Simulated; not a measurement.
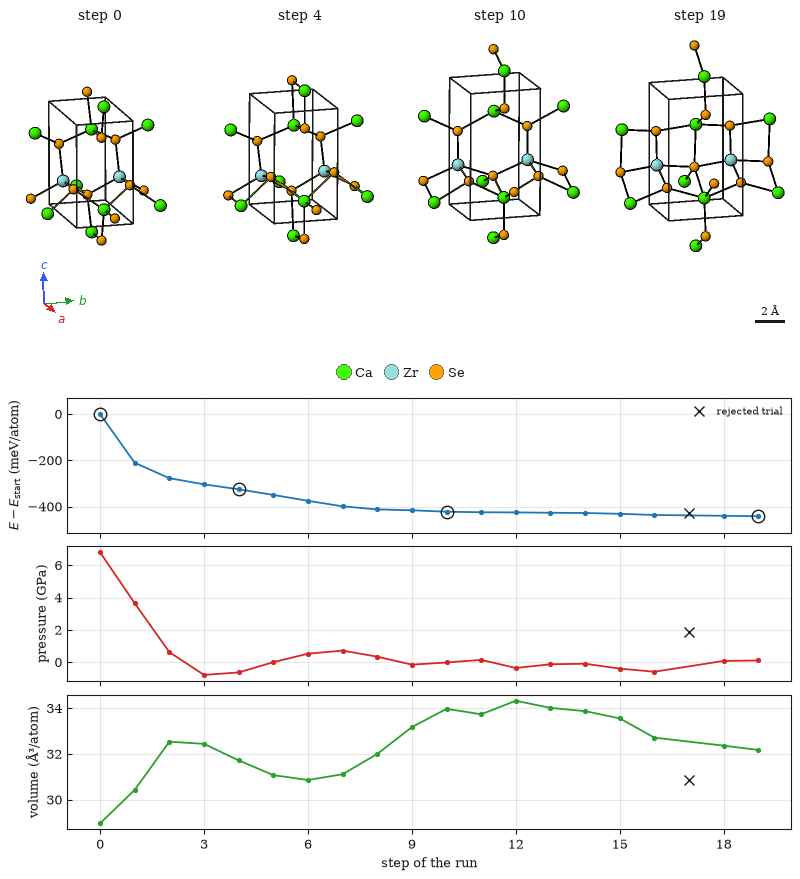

Frames of a relaxation of crystalline Ca2ZrSe4 (built on the Al2ZnSe4-6 type type), marked on the history of the run. A ball-and-stick model of the cell of the calculation, seen slightly off an axis.

Computed with an electronic-structure code, DFT, PBEsol, plane waves, PAW.

Input
```yaml
crystal:
  lattice:
    - [6.82937426, 0.0, 0.0]
    - [0.0, 4.05527368, 0.0]
    - [-0.04229241, 0.0, 7.32183836]
  atoms:
    - { symbol: Ca, position: [0.521115, 0.5, 0.83024] }
    - { symbol: Ca, position: [0.971585, 0.5, 0.151272] }
    - { symbol: Zr, position: [0.511239, 0.0, 0.344062] }
    - { symbol: Se, position: [0.890441, 0.0, 0.350397] }
    - { symbol: Se, position: [0.879472, 0.5, 0.829604] }
    - { symbol: Se, position: [0.362688, 0.5, 0.156708] }
    - { symbol: Se, position: [0.363459, 0.0, 0.671066] }
kpoints:
  mp_grid: { grid: [4, 6, 4] }
hamiltonian:
  xc: pbesol
scf:
  occupations: { method: fermi_dirac, width: 0.03 }
relax:
  f_tol: 0.01
  cell: {}
  max_steps: 120
```

Run as
```bash
dft run input.yaml --threads 4 --pin off --max-ram 4608MiB --backend cpu --events-out ev --progress --plain --runs-dir out
```

Question: Describe the path.

Answer: The run was cut off at its time limit before the relaxation converged, so the last structure is only a point on the way. The energy falls by 442 meV per atom in 18 accepted moves (19 points after the start). The largest force component goes from 2.7 to 0.14 eV/Å. Pressure: 6.80 GPa at the start and 0.11 GPa at the end. The line search rejected the trial step at point 17 of the run. Se6 moves most relative to the cell: 1.63 Å along [1 0 3]. By element the largest moves are Se 1.63 Å, Ca 1.11 Å, Zr 0.59 Å. Cell: a 6.829 → 4.896 Å (−28.3 %), b 4.055 → 5.312 Å (+31.0 %), c 7.322 → 8.661 Å (+18.3 %), β 90.3° → 89.7°. Volume +11.1 %. Near-neighbour distances that change, for instance: Ca1–Se6 2.630 → 5.544 Å, Ca1–Se6 (another image) 5.043 → 3.149 Å, Ca1–Se5 4.382 → 2.764 Å, Zr3–Se4 4.240 → 2.624 Å. New bonds form, among them: Ca1–Se5 (4.38 → 2.76 Å), Ca1–Se6 (another periodic image) (5.04 → 3.15 Å), Ca2–Se6 (4.16 → 2.94 Å), Zr3–Se4 (4.24 → 2.62 Å). Bonds break, among them: Ca1–Se6 (2.63 → 5.54 Å). Bond angles that change, for instance: Se6–Zr3–Se6 100.0° → 167.2°, Zr3–Se6–Zr3 100.0° → 167.2°, Se7–Ca1–Se7 104.1° → 144.5°. The space group stays Pm (No. 6). Cost: 5.7 min on 4 threads of Arm Neoverse V1, on a shared host, peak memory 0.75 GiB. From step 0 to 4: Se7 moves most (0.47 Å), volume +9.5 %, energy −325 meV per atom. From step 4 to 10: Se4 moves most (0.94 Å), volume +7.1 %, energy −96.8 meV per atom. From step 10 to 19: Se6 moves most (0.72 Å), volume −5.3 %, energy −19.6 meV per atom.
